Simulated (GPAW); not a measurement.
# 1T-TiO2 monolayer in an electric field

Wanted: the out-of-plane polarisability of 1T-TiO2 monolayer.

Method: GPAW, PAW setups; layer in a repeated cell with vacuum, relaxation of atoms and in-plane cell, in the first sound run; inputs show where later runs differ, in GPAW 26.7.0.

## (1) Set-up

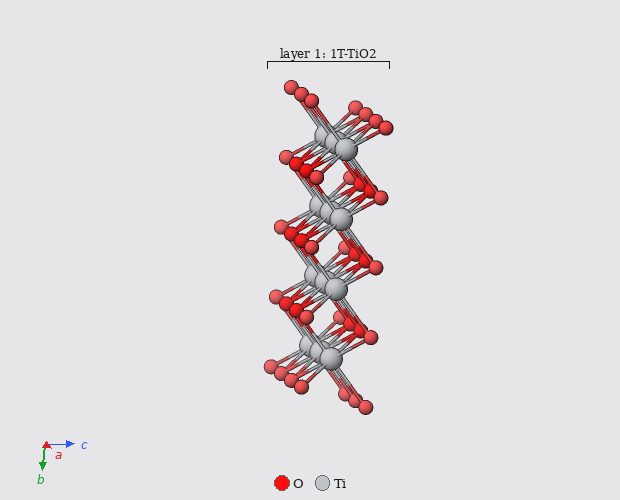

Start, viewed from the side, with the c axis across the page; oxygen red, titanium light grey. 2×3×1 cells are drawn. Some periodic images of atoms are drawn too.

The cell holds 3 atoms: 2 O and 1 Ti. Its edges and angles: a = 2.990 Å, b = 2.990 Å, c = 16.461 Å, α = 90.0°, β = 90.0°, γ = 120.0°. Vacuum lies along c.

## (2) Relaxing the atoms

Forces are removed first; all later runs use this geometry.

Contents of run.py:

```python
import json
import numpy as np
from ase import Atoms
from ase.filters import FrechetCellFilter
from ase.optimize import BFGS
from gpaw import GPAW, PW

slab = Atoms(
    ['O', 'Ti', 'O'],
    positions=[
        [1.49500, 0.86314, 7.00000],
        [0.00000, 0.00000, 8.23060],
        [-0.00000, 1.72628, 9.46119]],
    cell=[[2.99, 0.0, 0.0], [-1.495, 2.58942, 0.0], [0.0, 0.0, 16.4612]],
    pbc=[True, True, True])

slab.calc = GPAW(mode=PW(600), xc='PBE', kpts={'size': (12, 12, 1), 'gamma': True},
                 occupations={'name': 'fermi-dirac', 'width': 0.05}, nbands='160%',
                 convergence={'density': 1e-05}, maxiter=200,
                 symmetry={'tolerance': 1e-3}, txt='slab.txt')
result = {}
# The in-plane cell is free; stress needs a cell that repeats along all three vectors
path = []
opt = BFGS(FrechetCellFilter(slab, mask=[1, 1, 0, 0, 0, 1]), maxstep=0.2)
opt.attach(lambda: path.append((slab.get_potential_energy(), slab.positions.tolist(), slab.get_forces().tolist())))
result['relaxed'] = bool(opt.run(fmax=0.02, steps=45))
result['path'] = path
result['cell'] = slab.cell.tolist()
print('in-plane lattice', slab.cell.cellpar().round(4)[[0, 1, 5]])
energy = slab.get_potential_energy()
fermi = slab.calc.get_fermi_level()
v = slab.calc.get_electrostatic_potential().mean((0, 1)) - fermi
n = slab.calc.get_pseudo_density().mean((0, 1))
L = slab.cell[2, 2]
z = np.arange(len(v)) * L / len(v)
low, high = slab.positions[:, 2].min(), slab.positions[:, 2].max()
below, above = np.interp([low - 4.8, high + 4.8], z, v)
slopes = [np.interp(x, z, np.gradient(v, z)) for x in (low - 4.8, high + 4.8)]
eps = np.array([[slab.calc.get_eigenvalues(k, s) for k in range(len(slab.calc.get_ibz_k_points()))]
                for s in range(slab.calc.get_number_of_spins())]) - fermi
top, bottom = eps[eps < 0].max(), eps[eps > 0].min()
dipole = slab.get_dipole_moment()[2]
print(f'energy {energy:.4f} eV, Fermi level {fermi:.4f} eV, dipole {dipole:.5f} e A')
print(f'potential 4.8 A off the faces, from the Fermi level: lower {below:.4f} eV, upper {above:.4f} eV')
print(f'slope of the potential there: lower {slopes[0]:.5f}, upper {slopes[1]:.5f} eV/A')
print(f'nearest levels on the mesh: {top:.4f} and {bottom:.4f} eV')
print('magnetic moment', round(slab.get_magnetic_moment(), 3))
result.update(energy=energy, fermi=fermi, dipole=dipole, below=below, above=above, slopes=slopes, edges=[top, bottom],
              z=z.tolist(), v=v.tolist(), n=n.tolist(), positions=slab.positions.tolist(),
              forces=slab.get_forces(apply_constraint=False).tolist(), moments=slab.get_magnetic_moments().tolist())
json.dump(result, open('result.json', 'w'))
```

Run with:

```bash
$ OMP_NUM_THREADS=1 OPENBLAS_NUM_THREADS=1 python run.py
```

The log of the run:

```text
Step          Energy          fmax
BFGS:    0      -24.433859        4.127688
BFGS:    1      -24.915740        3.301940
BFGS:    2      -25.459723        1.062664
BFGS:    3      -25.530291        0.371637
BFGS:    4      -25.539138        0.318151
BFGS:    5      -25.560733        0.262802
BFGS:    6      -25.575807        0.113820
BFGS:    7      -25.582384        0.030750
BFGS:    8      -25.582688        0.003928
in-plane lattice [  2.9578   2.9578 120.    ]
energy -25.5827 eV, Fermi level -3.6189 eV, dipole -0.00005 e A
potential 4.8 A off the faces, from the Fermi level: lower 6.9426 eV, upper 6.9430 eV
slope of the potential there: lower -0.00062, upper 0.00046 eV/A
nearest levels on the mesh: -1.4831 and 1.3448 eV
magnetic moment 0.0
```

Run time: 3.8 min. Hardware: 1 thread of Arm Neoverse V2, shared host; peak memory 0.27 GiB.

Numbers from this step:

```
dipole along the normal                    : -5.44e-5 e·Å
levels nearest the Fermi level on the mesh : -1.483, 1.345 eV from the Fermi level
```

The electrostatic potential energy of an electron (without an applied field's), less the Fermi level, planar mean by z:

```tsv
z (Å)	electrostatic potential energy of an electron (without an applied field's), less the Fermi level, planar mean (eV)
0	6.94
2	6.94
4	6.94
6	6.66
8	-16.9
10	5.36
12	6.94
14	6.94
16	6.94
```

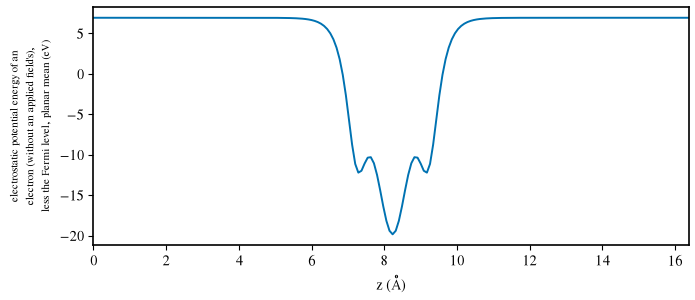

Electrostatic potential energy of an electron (without an applied field's), less the Fermi level, planar mean against z.

Pseudo valence density, planar mean against z:

```tsv
z (Å)	pseudo valence density, planar mean (e/Å³)
4	1.7e-5
5	5.6e-4
6	0.0212
7	0.750
8	1.37
9	0.957
10	0.131
11	0.00293
12	8.3e-5
```

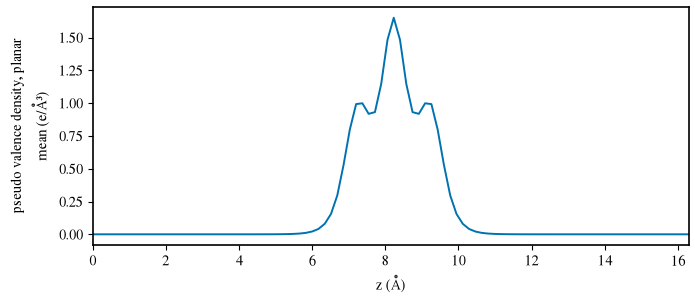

Pseudo valence density, planar mean against z.

The relaxation lowered the energy of the cell by 1.15 eV (energies extrapolated to zero smearing; the optimiser's log prints free energies). The largest force left on a free atom is 0.0039 eV/Å.

## (3) Plane waves, PBE

With the geometry fixed, the planar mean of the potential gives the vacuum level on each side.

This step: GPAW, PAW setups; slab in vacuum (GPAW 26.7.0).

The cell differs from the one that the last finished run ended in (c 16.461 → 15.967 Å).

run.py, as its differences from that of step 2:

```diff
@@ -3,4 +3,2 @@
 from ase import Atoms
-from ase.filters import FrechetCellFilter
-from ase.optimize import BFGS
 from gpaw import GPAW, PW
@@ -10,21 +8,14 @@
     positions=[
-        [1.49500, 0.86314, 7.00000],
-        [0.00000, 0.00000, 8.23060],
-        [-0.00000, 1.72628, 9.46119]],
-    cell=[[2.99, 0.0, 0.0], [-1.495, 2.58942, 0.0], [0.0, 0.0, 16.4612]],
-    pbc=[True, True, True])
+        [1.47888, 0.85383, 7.00000],
+        [0.00000, 0.00000, 7.98329],
+        [0.00000, 1.70767, 8.96657]],
+    cell=[[2.95776, 0.0, 0.0], [-1.47888, 2.5615, 0.0], [0.0, 0.0, 15.9666]],
+    pbc=[True, True, False])
 
-slab.calc = GPAW(mode=PW(600), xc='PBE', kpts={'size': (12, 12, 1), 'gamma': True},
+slab.calc = GPAW(mode=PW(500), xc='PBE', kpts={'size': (12, 12, 1), 'gamma': True},
                  occupations={'name': 'fermi-dirac', 'width': 0.05}, nbands='160%',
                  convergence={'density': 1e-05}, maxiter=200,
+                 poissonsolver={'dipolelayer': 'xy'},
                  symmetry={'tolerance': 1e-3}, txt='slab.txt')
 result = {}
-# The in-plane cell is free; stress needs a cell that repeats along all three vectors
-path = []
-opt = BFGS(FrechetCellFilter(slab, mask=[1, 1, 0, 0, 0, 1]), maxstep=0.2)
-opt.attach(lambda: path.append((slab.get_potential_energy(), slab.positions.tolist(), slab.get_forces().tolist())))
-result['relaxed'] = bool(opt.run(fmax=0.02, steps=45))
-result['path'] = path
-result['cell'] = slab.cell.tolist()
-print('in-plane lattice', slab.cell.cellpar().round(4)[[0, 1, 5]])
 energy = slab.get_potential_energy()
```

The log of the run:

```text
energy -24.8850 eV, Fermi level -3.8842 eV, dipole -0.00023 e A
potential 4.8 A off the faces, from the Fermi level: lower 7.3111 eV, upper 7.3167 eV
slope of the potential there: lower -0.00187, upper 0.00187 eV/A
nearest levels on the mesh: -1.1111 and 1.7171 eV
magnetic moment 0.0
```

Run time: 18 s. Hardware: 1 thread; peak memory 0.18 GiB.

This step gave:

```
dipole along the normal                    : -2.32e-4 e·Å
levels nearest the Fermi level on the mesh : -1.111, 1.717 eV from the Fermi level
upper work function                        : 7.317 eV
lower work function                        : 7.311 eV
upper ionisation energy                    : 8.428 eV
```

Table of electrostatic potential energy of an electron (without an applied field's), less the Fermi level, planar mean by z:

```tsv
z (Å)	electrostatic potential energy of an electron (without an applied field's), less the Fermi level, planar mean (eV)
0	7.31
2	7.31
4	7.31
6	6.60
8	-19.4
10	6.69
12	7.31
14	7.32
```

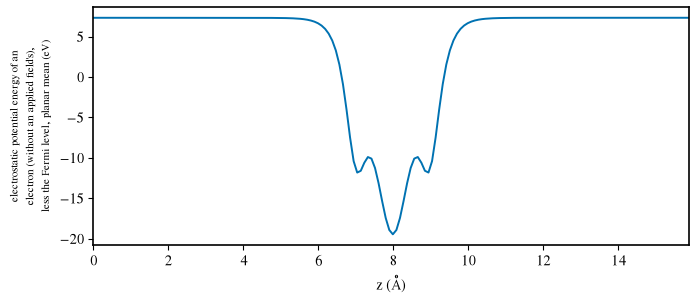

Electrostatic potential energy of an electron (without an applied field's), less the Fermi level, planar mean, plotted against z.

The pseudo valence density, planar mean oscillates, so the rows of the table below give means over windows of 1 Å about each position, cut where the curve ends. Its maxima inside the range that stand out by 2 % of the span (Å: e/Å³): 7.0: 1.02, 8.0: 1.65, 8.9: 1.02. Its minima: 7.4: 0.910, 8.6: 0.910.

Pseudo valence density, planar mean against z; means over each step:

```tsv
z (Å)	pseudo valence density, planar mean (e/Å³)
4	6.8e-5
5	0.00229
6	0.103
7	0.841
8	1.31
9	0.823
10	0.0879
11	0.00208
12	6.1e-5
```

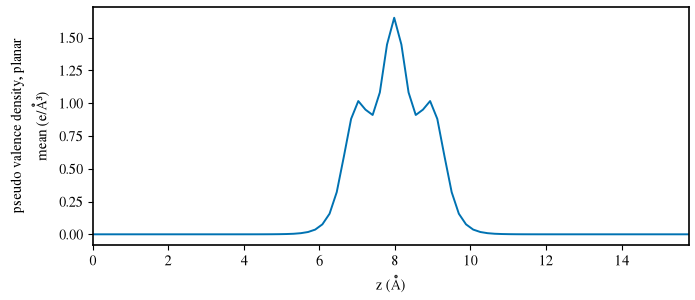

Pseudo valence density, planar mean against z.

The layer is gapped, so the Fermi level lies somewhere inside the gap, set by smearing and numerics, and these work functions are no property of the material; the band edges below the vacuum level are. The potential is flat to 0.002 eV/Å where it is read, so the vacuum is wide enough.

## (4) Field on

A uniform field along the normal polarises the slab; the atoms stay fixed, so this is the electronic response alone.

run.py, as its differences from that of step 3:

```diff
@@ -4,2 +4,3 @@
 from gpaw import GPAW, PW
+from gpaw.external import ConstantElectricField
 
@@ -18,2 +19,3 @@
                  poissonsolver={'dipolelayer': 'xy'},
+                 external=ConstantElectricField(-0.2, [0, 0, 1]),
                  symmetry={'tolerance': 1e-3}, txt='slab.txt')
```

The log of the run:

```text
energy -24.8876 eV, Fermi level -3.5741 eV, dipole -0.02547 e A
potential 4.8 A off the faces, from the Fermi level: lower 6.6999 eV, upper 7.3082 eV
slope of the potential there: lower -0.00187, upper 0.00187 eV/A
nearest levels on the mesh: -1.4220 and 1.4061 eV
magnetic moment 0.0
```

Run time: 62 s. Hardware: 1 thread; peak memory 0.3 GiB.

Numbers from this step:

```yaml
dipole_along_the_normal: -0.02547 e·Å
levels_nearest_the_fermi_level_on_the_mesh: -1.422, 1.406 eV from the Fermi level
potential_below_the_slab_the_applied_field_s_own_ramp_left_out: 6.700 eV from the Fermi level
potential_above_the_slab_the_applied_field_s_own_ramp_left_out: 7.308 eV from the Fermi level
```

The electrostatic potential energy of an electron (without an applied field's), less the Fermi level, planar mean by z:

```tsv
z (Å)	electrostatic potential energy of an electron (without an applied field's), less the Fermi level, planar mean (eV)
0	7.00
1	6.70
2	6.70
3	6.70
4	6.70
5	6.68
6	6.01
7	-11.8
8	-19.7
9	-11.0
10	6.66
11	7.29
12	7.31
13	7.31
14	7.31
15	7.31
```

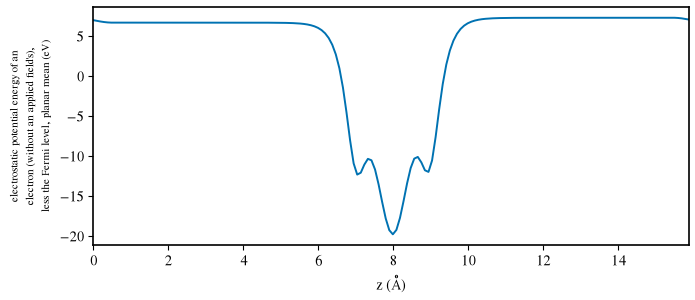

Electrostatic potential energy of an electron (without an applied field's), less the Fermi level, planar mean against z.

Force by atom:

```tsv
atom	x (eV/Å)	y (eV/Å)	z (eV/Å)	size
O1	0.000	0.000	0.095	0.095
Ti2	0.000	0.000	-0.138	0.138
O3	0.000	0.000	0.043	0.043
```

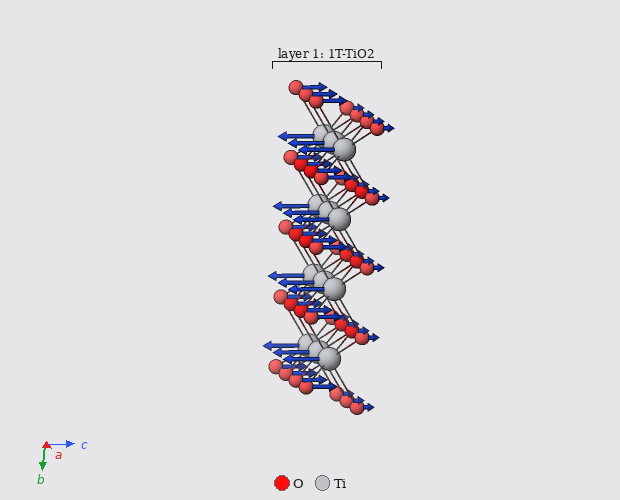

Force as arrows, the longest 0.138 eV/Å. 2×3×1 cells are drawn. Some periodic images of atoms are drawn too.

The dipole is now -0.0255 e Å, against -2.3e-4 in the run without a field.

## (5) In a field

run.py, as its differences from that of step 4:

```diff
@@ -19,3 +19,3 @@
                  poissonsolver={'dipolelayer': 'xy'},
-                 external=ConstantElectricField(-0.2, [0, 0, 1]),
+                 external=ConstantElectricField(-0.1, [0, 0, 1]),
                  symmetry={'tolerance': 1e-3}, txt='slab.txt')
```

The log of the run:

```text
energy -24.8857 eV, Fermi level -3.5798 eV, dipole -0.01273 e A
potential 4.8 A off the faces, from the Fermi level: lower 6.8576 eV, upper 7.1616 eV
slope of the potential there: lower -0.00187, upper 0.00187 eV/A
nearest levels on the mesh: -1.4157 and 1.4125 eV
magnetic moment 0.0
```

Elapsed: 61 s, on 1 thread; peak memory 0.3 GiB.

Numbers from this step:

- dipole along the normal: -0.01273 e·Å
- levels nearest the Fermi level on the mesh: -1.416, 1.412 eV from the Fermi level
- potential below the slab, the applied field's own ramp left out: 6.858 eV from the Fermi level
- potential above the slab, the applied field's own ramp left out: 7.162 eV from the Fermi level

Table of electrostatic potential energy of an electron (without an applied field's), less the Fermi level, planar mean by z:

```tsv
z (Å)	electrostatic potential energy of an electron (without an applied field's), less the Fermi level, planar mean (eV)
0	7.01
1	6.86
2	6.86
3	6.86
4	6.86
5	6.84
6	6.16
7	-11.7
8	-19.7
9	-11.1
10	6.52
11	7.14
12	7.16
13	7.16
14	7.16
15	7.16
```

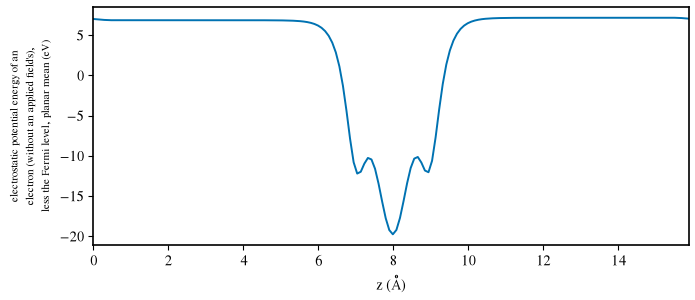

Electrostatic potential energy of an electron (without an applied field's), less the Fermi level, planar mean, plotted against z.

Force by atom:

```tsv
atom	x (eV/Å)	y (eV/Å)	z (eV/Å)	size
O1	0.0005	-0.0002	0.0614	0.0614
Ti2	0.0000	0.0000	-0.0688	0.0688
O3	-0.0005	0.0002	0.0076	0.0076
```

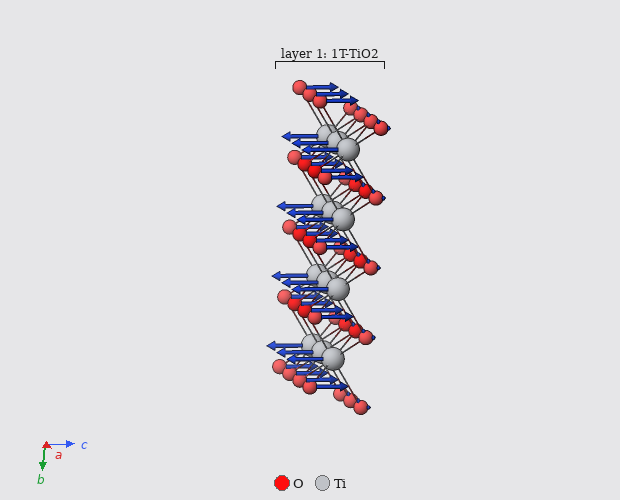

Force as arrows, the longest 0.0688 eV/Å. 2×3×1 cells are drawn. Some periodic images of atoms are drawn too.

The dipole is now -0.0127 e Å, against -2.3e-4 in the run without a field.

## (6) In a field

run.py, as its differences from that of step 5:

```diff
@@ -19,3 +19,3 @@
                  poissonsolver={'dipolelayer': 'xy'},
-                 external=ConstantElectricField(-0.1, [0, 0, 1]),
+                 external=ConstantElectricField(-0.05, [0, 0, 1]),
                  symmetry={'tolerance': 1e-3}, txt='slab.txt')
```

The log of the run:

```text
energy -24.8852 eV, Fermi level -3.5813 eV, dipole -0.00636 e A
potential 4.8 A off the faces, from the Fermi level: lower 6.9350 eV, upper 7.0870 eV
slope of the potential there: lower -0.00187, upper 0.00187 eV/A
nearest levels on the mesh: -1.4141 and 1.4141 eV
magnetic moment 0.0
```

Run time: 61 s. Hardware: 1 thread; peak memory 0.3 GiB.

## (7) Field on

run.py, as its differences from that of step 6:

```diff
@@ -19,3 +19,3 @@
                  poissonsolver={'dipolelayer': 'xy'},
-                 external=ConstantElectricField(-0.05, [0, 0, 1]),
+                 external=ConstantElectricField(0.05, [0, 0, 1]),
                  symmetry={'tolerance': 1e-3}, txt='slab.txt')
```

The log of the run:

```text
energy -24.8852 eV, Fermi level -3.5813 eV, dipole 0.00637 e A
potential 4.8 A off the faces, from the Fermi level: lower 7.0871 eV, upper 6.9349 eV
slope of the potential there: lower -0.00187, upper 0.00187 eV/A
nearest levels on the mesh: -1.4141 and 1.4141 eV
magnetic moment 0.0
```

Run time: 61 s. Hardware: 1 thread; peak memory 0.3 GiB.

## (8) In a field

run.py, as its differences from that of step 7:

```diff
@@ -19,3 +19,3 @@
                  poissonsolver={'dipolelayer': 'xy'},
-                 external=ConstantElectricField(0.05, [0, 0, 1]),
+                 external=ConstantElectricField(0.1, [0, 0, 1]),
                  symmetry={'tolerance': 1e-3}, txt='slab.txt')
```

The log of the run:

```text
energy -24.8857 eV, Fermi level -3.5798 eV, dipole 0.01274 e A
potential 4.8 A off the faces, from the Fermi level: lower 7.1617 eV, upper 6.8575 eV
slope of the potential there: lower -0.00187, upper 0.00187 eV/A
nearest levels on the mesh: -1.4157 and 1.4125 eV
magnetic moment 0.0
```

Run time: 62 s. Hardware: 1 thread; peak memory 0.3 GiB.

The electrostatic potential energy of an electron (without an applied field's), less the Fermi level, planar mean by z:

```tsv
z (Å)	electrostatic potential energy of an electron (without an applied field's), less the Fermi level, planar mean (eV)
0	7.01
1	7.16
2	7.16
3	7.16
4	7.16
5	7.14
6	6.44
7	-11.6
8	-19.7
9	-11.2
10	6.24
11	6.84
12	6.86
13	6.86
14	6.86
15	6.86
```

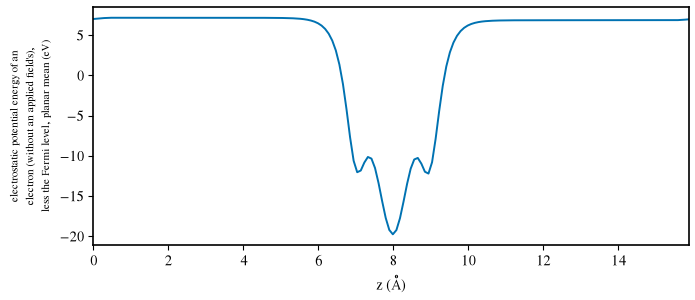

Electrostatic potential energy of an electron (without an applied field's), less the Fermi level, planar mean against z.

The dipole is now 0.0127 e Å, against -2.3e-4 in the run without a field.

(Continued in part 2 of 2.)

[Logs are printed without paths, hosts, clocks, repeated set-up lines and the standing remarks that a program may print on its own settings, such as how far it seeks lower states.]

[Hosts, paths, dates, database ids (printed as entryN), source tags and the programs' standing remarks are cut or masked in the printed files.]
